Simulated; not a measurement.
CH₄Cl₂Si: nudged elastic band

The run: nudged elastic band of CH₄Cl₂Si. Method and program: RKS PBE0-D4/6-31G*.

It belongs to a series of runs on one base structure; here: band between the two ends. Figures and captions count atoms from 1; the log counts them from 0 in places.

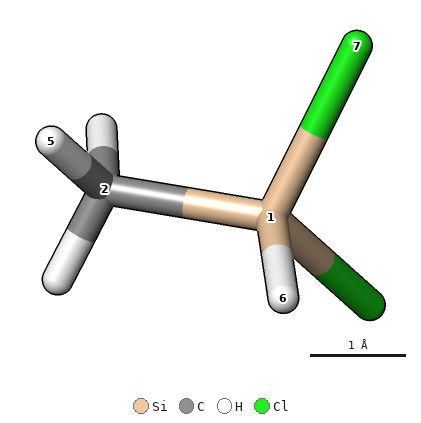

Figure 1. The input geometry (stick view, seen at a tilt; atoms are numbered from 1 in the order of the input). Bond lengths as drawn: Cl–Si 2.06 Å, C–H 1.09 to 1.10 Å, C–Si 1.86 Å and H–Si 1.48 Å.

### Key numbers

- outcome: converged
- highest image above the start: 3.542 eV
- highest image above the end: 2.036 eV
- hardware: 1 thread of Arm Neoverse V1, 24 GiB of memory available, shared host
- wall time: 7 min
- peak memory: 0.17 GiB

### Remarks

Whether the highest image is a saddle point, and of what order, was not checked.

### Input file
```yaml
crystal:
  periodic: [false, false, false]
  atoms:
    - { symbol: Si, position_ang: [0.41283, 0.01765, 0.033108] }
    - { symbol: C, position_ang: [0.847783, -0.009335, 1.83877] }
    - { symbol: H, position_ang: [-0.053928, -0.099201, 2.452339] }
    - { symbol: H, position_ang: [1.502657, -0.858788, 2.060049] }
    - { symbol: H, position_ang: [1.366603, 0.913361, 2.119509] }
    - { symbol: H, position_ang: [1.583163, 0.12855, -0.865433] }
    - { symbol: Cl, position_ang: [-0.811586, 1.627377, -0.357944] }
    - { symbol: Cl, position_ang: [-0.575922, -1.719614, -0.464499] }
basis:
  gaussian: { orbitals: "6-31G*" }
hamiltonian:
  xc: pbe0
  dispersion: d4
neb:
  order_check: false
  images: 7
  f_tol: 0.03
  max_iterations: 47
  final_atoms:
    - { symbol: Si, position_ang: [-0.16487333, 0.19197813, -1.23371963] }
    - { symbol: C, position_ang: [1.40904387, -0.09671769, 1.83884238] }
    - { symbol: H, position_ang: [0.50696915, -0.71245319, 1.89408074] }
    - { symbol: H, position_ang: [2.02570006, -0.28450216, 2.72257741] }
    - { symbol: H, position_ang: [1.13458972, 0.96151435, 1.80874846] }
    - { symbol: H, position_ang: [1.98813152, -0.3586717, 0.94721907] }
    - { symbol: Cl, position_ang: [-1.26596004, 1.75862247, -0.39277614] }
    - { symbol: Cl, position_ang: [-1.36200095, -1.45977022, -0.76907328] }
  initial_path:
    images:
      - { positions_ang: [[0.41283, 0.01765, 0.033108], [0.847783, -0.009335, 1.83877], [-0.053928, -0.099201, 2.452339], [1.502657, -0.858788, 2.060049], [1.366603, 0.913361, 2.119509], [1.583163, 0.12855, -0.865433], [-0.811586, 1.627377, -0.357944], [-0.575922, -1.719614, -0.464499]] }
      - { positions_ang: [[0.31103982, 0.01478017, 0.02395483], [0.92435195, -0.00856998, 1.808731], [-0.0024626, -0.15383731, 2.35932542], [1.6067381, -0.82414512, 2.06733343], [1.37092244, 0.93784985, 2.11408639], [1.5980406, 0.09735446, -0.58098437], [-0.85676679, 1.65791981, -0.44525713], [-0.68026351, -1.72135188, -0.53129058]] }
      - { positions_ang: [[0.20924963, 0.01191034, 0.01480165], [1.00092091, -0.00780496, 1.778692], [0.04900279, -0.20847362, 2.26631185], [1.71081919, -0.78950224, 2.07461786], [1.37524188, 0.9623387, 2.10866379], [1.61291819, 0.06615892, -0.29653573], [-0.90194758, 1.68846262, -0.53257025], [-0.78460502, -1.72308975, -0.59808217]] }
      - { positions_ang: [[0.10745945, 0.00904052, 0.00564848], [1.07748986, -0.00703994, 1.748653], [0.10046819, -0.26310993, 2.17329827], [1.81490029, -0.75485937, 2.08190229], [1.37956132, 0.98682755, 2.10324118], [1.62779579, 0.03496338, -0.0120871], [-0.94712837, 1.71900543, -0.61988338], [-0.88894653, -1.72482763, -0.66487375]] }
      - { positions_ang: [[0.00566926, 0.00617069, -0.0035047], [1.15405882, -0.00627493, 1.71861401], [0.15193359, -0.31774625, 2.0802847], [1.91898138, -0.72021649, 2.08918672], [1.38388077, 1.0113164, 2.09781857], [1.64267338, 0.00376784, 0.27236154], [-0.99230915, 1.74954823, -0.7071965], [-0.99328804, -1.72656551, -0.73166533]] }
      - { positions_ang: [[-0.03696638, 0.05262255, -0.31105843], [1.21780508, -0.02888562, 1.7486711], [0.24069248, -0.41642298, 2.03373371], [1.94566105, -0.6112879, 2.24753439], [1.321558, 0.99886589, 2.02555104], [1.72903792, -0.08684204, 0.44107592], [-1.06072188, 1.75181679, -0.62859141], [-1.08546627, -1.65986669, -0.74101732]] }
      - { positions_ang: [[-0.07960203, 0.09907441, -0.61861216], [1.28155134, -0.05149631, 1.77872819], [0.32945137, -0.51509972, 1.98718272], [1.97234072, -0.50235932, 2.40588206], [1.25923524, 0.98641538, 1.95328352], [1.81540245, -0.17745193, 0.6097903], [-1.1291346, 1.75408535, -0.54998632], [-1.1776445, -1.59316786, -0.75036931]] }
      - { positions_ang: [[-0.12223768, 0.14552627, -0.92616589], [1.34529761, -0.074107, 1.80878529], [0.41821026, -0.61377645, 1.94063173], [1.99902039, -0.39343074, 2.56422973], [1.19691248, 0.97396486, 1.88101599], [1.90176699, -0.26806181, 0.77850469], [-1.19754732, 1.75635391, -0.47138123], [-1.26982272, -1.52646904, -0.7597213]] }
      - { positions_ang: [[-0.16487333, 0.19197813, -1.23371963], [1.40904387, -0.09671769, 1.83884238], [0.50696915, -0.71245319, 1.89408074], [2.02570006, -0.28450216, 2.72257741], [1.13458972, 0.96151435, 1.80874846], [1.98813152, -0.3586717, 0.94721907], [-1.26596004, 1.75862247, -0.39277614], [-1.36200095, -1.45977022, -0.76907328]] }
```

Run as:
```bash
dft run input.yaml --threads 1 --pin off --max-ram 2048MiB --backend cpu --events-out ev --progress --plain --runs-dir out
```

### Output
```
Engine: dft, aarch64-unknown-linux-gnu
Functional definition: PBE0
  parameter a = 0.25
  parameter kappa = 0.804
  parameter beta = 0.06672455060314922
  exchange = (1 - a)*pbe_x(kappa = kappa, mu = beta*pi^2/3) + a*exact_x
  correlation = pbe_c(beta = beta)
852 factors; integrals over basis functions are off by at most 5.3e-4 eV
mean field evaluation 1: about -34010.8100 eV, gradient 3.7e1 eV
mean field evaluation 2: about -34010.2383 eV, gradient 3.8e1 eV
mean field evaluation 4: about -34014.0014 eV, gradient 8.7e-1 eV
mean field evaluation 8: about -34014.0216 eV, gradient 7.7e-3 eV
mean field -34014.02158409 eV, -1249.9922376834 hartree, gradient 2.9e-5 eV, S^2 0.000000; 0 other end points of the search recorded, 0 dependent functions left out
the calculation of the forces begins
reference -34014.02160577 eV, -1249.9922384802 hartree; 29, 29 occupied and 51, 51 virtual orbitals, 852 factors
852 factors; integrals over basis functions are off by at most 4.2e-4 eV
mean field evaluation 16: about -34012.4891 eV, gradient 3.0e0 eV
mean field -34012.53143673 eV, -1249.9374757780 hartree, gradient 3.5e-5 eV, S^2 0.000000; 0 other end points of the search recorded, 0 dependent functions left out
[... from here on the field's lines of each further geometry are left out, up to the last ...]
NEB iter   1: max|band force component| = 4.120e0 eV/Å  barrier→ = 5.6486 eV  barrier← = 4.1423 eV  Δτ_max = 0.2000 Å  (223 SCF iters)
NEB iter   2: max|band force component| = 2.177e0 eV/Å  barrier→ = 3.9479 eV  barrier← = 2.4416 eV  Δτ_max = 0.1934 Å  (197 SCF iters)
NEB iter   3: max|band force component| = 1.432e0 eV/Å  barrier→ = 3.8175 eV  barrier← = 2.3112 eV  Δτ_max = 0.1844 Å  (193 SCF iters)
NEB iter   4: max|band force component| = 1.180e0 eV/Å  barrier→ = 3.5613 eV  barrier← = 2.0550 eV  Δτ_max = 0.2000 Å  (196 SCF iters)
NEB iter   5: max|band force component| = 1.212e0 eV/Å  barrier→ = 3.5569 eV  barrier← = 2.0506 eV  Δτ_max = 0.0997 Å  (195 SCF iters)
NEB iter   6: max|band force component| = 1.341e0 eV/Å  barrier→ = 3.6338 eV  barrier← = 2.1275 eV  Δτ_max = 0.0503 Å  (194 SCF iters)
NEB iter   7: max|band force component| = 9.716e-1 eV/Å  barrier→ = 3.5770 eV  barrier← = 2.0707 eV  Δτ_max = 0.0501 Å  (193 SCF iters)
NEB iter   8: max|band force component| = 4.565e-1 eV/Å  barrier→ = 3.5451 eV  barrier← = 2.0388 eV  CI = image 3  Δτ_max = 0.0570 Å  (192 SCF iters)
NEB iter   9: max|band force component| = 1.755e-1 eV/Å  barrier→ = 3.5450 eV  barrier← = 2.0387 eV  CI = image 3  Δτ_max = 0.0692 Å  (193 SCF iters)
NEB iter  10: max|band force component| = 1.857e-1 eV/Å  barrier→ = 3.5432 eV  barrier← = 2.0369 eV  CI = image 3  Δτ_max = 0.0288 Å  (178 SCF iters)
NEB iter  11: max|band force component| = 5.233e-2 eV/Å  barrier→ = 3.5429 eV  barrier← = 2.0366 eV  CI = image 3  Δτ_max = 0.0091 Å  (181 SCF iters)
NEB iter  12: max|band force component| = 3.006e-2 eV/Å  barrier→ = 3.5426 eV  barrier← = 2.0363 eV  CI = image 3  Δτ_max = 0.0346 Å  (154 SCF iters)
NEB iter  13: max|band force component| = 6.912e-2 eV/Å  barrier→ = 3.5422 eV  barrier← = 2.0359 eV  CI = image 3  Δτ_max = 0.0174 Å  (190 SCF iters)
NEB iter  14: max|band force component| = 4.229e-2 eV/Å  barrier→ = 3.5420 eV  barrier← = 2.0357 eV  CI = image 3  Δτ_max = 0.0174 Å  (165 SCF iters)
the calculation of the forces begins
reference -34012.52678571 eV, -1249.9373048561 hartree; 29, 29 occupied and 51, 51 virtual orbitals, 852 factors
852 factors; integrals over basis functions are off by at most 6.2e-4 eV
mean field evaluation 896: about -34010.4711 eV, gradient 1.4e-5 eV
mean field -34010.47113352 eV, -1249.8617610317 hartree, gradient 1.4e-5 eV, S^2 0.000000; 1 other end points of the search recorded, 0 dependent functions left out
the calculation of the forces begins
reference -34010.47115463 eV, -1249.8617618073 hartree; 29, 29 occupied and 51, 51 virtual orbitals, 852 factors
NEB iter  15: max|band force component| = 8.845e-3 eV/Å  barrier→ = 3.5420 eV  barrier← = 2.0357 eV  CI = image 3  Δτ_max = 0.0000 Å  (333 SCF iters)
```

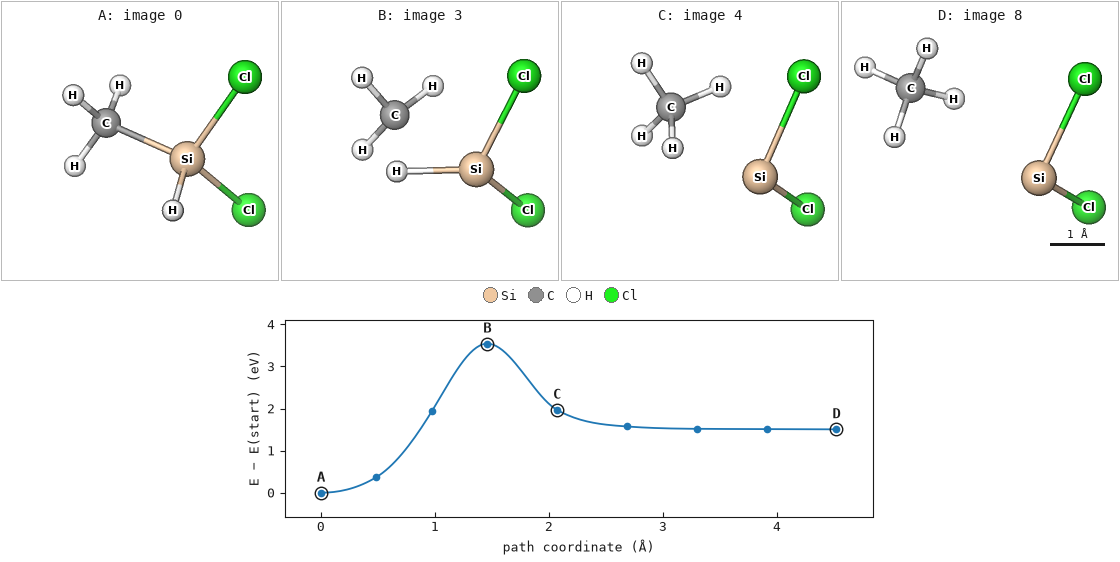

Figure 2. Images of the last band (counted from 0; ball-and-stick, seen at a tilt) above the energy along the path; the line is a cubic interpolation that uses the forces. The highest image is number 3, 3.542 eV above the start and 2.036 eV above the end (the climbing image); the end lies 1.506 eV above the start. The path is 4.52 Å long. The band converged in 15 iterations.

```
Total energy: -34010.65550724 eV, -1249.8685366407 hartree
Atom 0 at     0.325579     0.026906    -0.463319 Å, force     0.000358     0.000218    -0.001335 eV/Å
Atom 1 at     0.979377     0.005688     1.636475 Å, force     0.003991     0.003136    -0.001206 eV/Å
Atom 2 at    -0.035653    -0.092534     2.037935 Å, force    -0.000455     0.001176     0.001193 eV/Å
Atom 3 at     1.577219    -0.861771     1.926081 Å, force    -0.002273    -0.000734    -0.002323 eV/Å
Atom 4 at     1.425858     0.942333     1.978118 Å, force    -0.000425    -0.000004     0.002417 eV/Å
Atom 5 at     1.666885     0.093871     0.199588 Å, force    -0.001564    -0.000551     0.001189 eV/Å
Atom 6 at    -0.946519     1.634708    -0.194432 Å, force     0.000844    -0.001513     0.000765 eV/Å
Atom 7 at    -0.721147    -1.749201    -0.304548 Å, force    -0.000475    -0.001727    -0.000701 eV/Å
Dipole moment:     0.374827     0.015464     0.296165 e Å
this run last wrote the band of iteration 15 to [file]
```

### The last band as extended XYZ (Å, eV, eV/Å)
```
8
Properties=species:S:1:pos:R:3:forces:R:3 image=0 energy=-34014.19744
Si    0.4128    0.0176    0.0331   -0.0055  -0.0007   0.0092
C     0.8478   -0.0093    1.8388    0.0039   0.0000   0.0005
H    -0.0539   -0.0992    2.4523   -0.0048   0.0004  -0.0008
H     1.5027   -0.8588    2.0600    0.0010  -0.0048  -0.0007
H     1.3666    0.9134    2.1195    0.0014   0.0045  -0.0006
H     1.5832    0.1285   -0.8654    0.0046   0.0010  -0.0049
Cl   -0.8116    1.6274   -0.3579   -0.0007   0.0017  -0.0012
Cl   -0.5759   -1.7196   -0.4645    0.0001  -0.0021  -0.0015
8
Properties=species:S:1:pos:R:3:forces:R:3 image=1 energy=-34013.82766
Si    0.3649    0.0164    0.0058    0.1383  -0.0117   0.6053
C     0.8479   -0.0098    1.7629   -0.1820  -0.0273   0.3815
H    -0.0465   -0.1058    2.3663   -0.0305  -0.0201   0.6823
H     1.5323   -0.8513    1.9233   -0.1255  -0.0026   0.1322
H     1.3856    0.9193    1.9857   -0.1179  -0.0262   0.1448
H     1.7426    0.1255   -0.4925   -0.0850   0.0433  -1.3504
Cl   -0.8893    1.6183   -0.3099    0.2053  -0.0465  -0.3013
Cl   -0.6659   -1.7126   -0.4257    0.1973   0.0911  -0.2944
8
Properties=species:S:1:pos:R:3:forces:R:3 image=2 energy=-34012.26320
Si    0.3348    0.0201   -0.1602    0.2302  -0.0849   2.9228
C     0.8920   -0.0034    1.6609   -0.9303  -0.0745   0.2837
H    -0.0486   -0.0997    2.1768   -0.2543  -0.0547   1.2920
H     1.5571   -0.8520    1.8954   -0.3103   0.1139  -0.1723
H     1.4099    0.9255    1.9538   -0.2811  -0.1449  -0.1531
H     1.7736    0.1126   -0.1160    1.1094   0.1762  -2.9466
Cl   -0.9346    1.6327   -0.2391    0.2222  -0.0405  -0.6167
Cl   -0.7124   -1.7357   -0.3557    0.2142   0.1094  -0.6097
8
Properties=species:S:1:pos:R:3:forces:R:3 image=3 energy=-34010.65549
Si    0.3256    0.0269   -0.4633    0.0004   0.0002  -0.0013
C     0.9794    0.0057    1.6365    0.0040   0.0031  -0.0012
H    -0.0357   -0.0925    2.0379   -0.0005   0.0012   0.0012
H     1.5772   -0.8618    1.9261   -0.0023  -0.0007  -0.0023
H     1.4259    0.9423    1.9781   -0.0004   0.0000   0.0024
H     1.6669    0.0939    0.1996   -0.0016  -0.0006   0.0012
Cl   -0.9465    1.6347   -0.1944    0.0008  -0.0015   0.0008
Cl   -0.7211   -1.7492   -0.3045   -0.0005  -0.0017  -0.0007
8
Properties=species:S:1:pos:R:3:forces:R:3 image=4 energy=-34012.22848
Si    0.2549    0.0285   -0.8206   -0.2412   0.0090  -1.0675
C     1.1212    0.0181    1.6416    0.4455   0.0323   0.0038
H     0.0492   -0.0783    1.8573    0.2779   0.0335  -0.5279
H     1.6316   -0.8639    2.0221    0.1852  -0.0174   0.2588
H     1.4766    0.9555    2.0641    0.1835   0.0294   0.2462
H     1.4961    0.0713    0.5538   -0.5263  -0.0647   1.0326
Cl   -0.9925    1.6106   -0.2011   -0.1594  -0.0579   0.0287
Cl   -0.7655   -1.7419   -0.3013   -0.1652   0.0357   0.0253
8
Properties=species:S:1:pos:R:3:forces:R:3 image=5 energy=-34012.62365
Si    0.0615    0.0343   -1.1315   -0.0641  -0.0004  -0.1087
C     1.2457    0.0184    1.7590    0.0454   0.0075   0.0427
H     0.1643   -0.0893    1.8581    0.0367  -0.0007   0.0065
H     1.7445   -0.8443    2.2033    0.0329   0.0085   0.0613
H     1.5676    0.9496    2.2276    0.0349  -0.0043   0.0632
H     1.5441    0.0617    0.6989    0.0188  -0.0057   0.0410
Cl   -1.1359    1.5634   -0.3391   -0.0497  -0.0184  -0.0520
Cl   -0.9202   -1.6937   -0.4603   -0.0548   0.0134  -0.0541
8
Properties=species:S:1:pos:R:3:forces:R:3 image=6 energy=-34012.67926
Si   -0.1253    0.0542   -1.2963   -0.0023  -0.0031  -0.0047
C     1.3638    0.0017    1.8494    0.0072  -0.0045  -0.0017
H     0.2889   -0.1912    1.8783    0.0052  -0.0008   0.0004
H     1.8854   -0.7748    2.4132    0.0054   0.0030   0.0093
H     1.5699    0.9830    2.2818    0.0000   0.0017   0.0033
H     1.7306   -0.0143    0.8159    0.0050  -0.0011   0.0087
Cl   -1.2752    1.5891   -0.4616   -0.0104   0.0002  -0.0061
Cl   -1.1665   -1.6477   -0.6648   -0.0102   0.0047  -0.0093
8
Properties=species:S:1:pos:R:3:forces:R:3 image=7 energy=-34012.68678
Si   -0.1621    0.1004   -1.2847   -0.0009   0.0002   0.0011
C     1.3945   -0.0398    1.8503    0.0016  -0.0020   0.0015
H     0.3874   -0.4638    1.8698    0.0014  -0.0044   0.0006
H     2.0113   -0.5490    2.5947    0.0014   0.0042   0.0035
H     1.3473    1.0278    2.0757   -0.0045   0.0012  -0.0046
H     1.8504   -0.1848    0.8647    0.0031  -0.0016  -0.0002
Cl   -1.2384    1.6664   -0.4114    0.0009   0.0013   0.0006
Cl   -1.3188   -1.5573   -0.7433   -0.0029   0.0012  -0.0026
8
Properties=species:S:1:pos:R:3:forces:R:3 image=8 energy=-34012.69114
Si   -0.1649    0.1920   -1.2337    0.0115  -0.0019  -0.0070
C     1.4090   -0.0967    1.8388    0.0096   0.0085   0.0127
H     0.5070   -0.7125    1.8941    0.0147   0.0065   0.0012
H     2.0257   -0.2845    2.7226   -0.0235   0.0065  -0.0233
H     1.1346    0.9615    1.8087    0.0069  -0.0278   0.0013
H     1.9881   -0.3587    0.9472   -0.0063   0.0046   0.0081
Cl   -1.2660    1.7586   -0.3928   -0.0071   0.0069   0.0032
Cl   -1.3620   -1.4598   -0.7691   -0.0057  -0.0033   0.0037
```
